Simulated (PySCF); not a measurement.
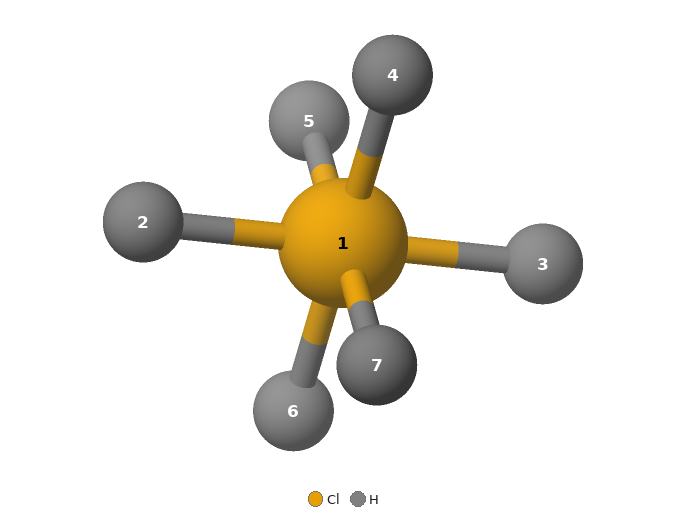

Numbered structure. Charge −1, singlet. The computed structure is the end point of a PBE0/def2-TZVPD optimisation.

Give these bond angles: H2–Cl1–H3.

```tsv
angle	degrees
H2–Cl1–H3	180.0
```

The run behind this (7 atoms in its input) needed 14 s of wall time on 4 threads (processor not recorded).
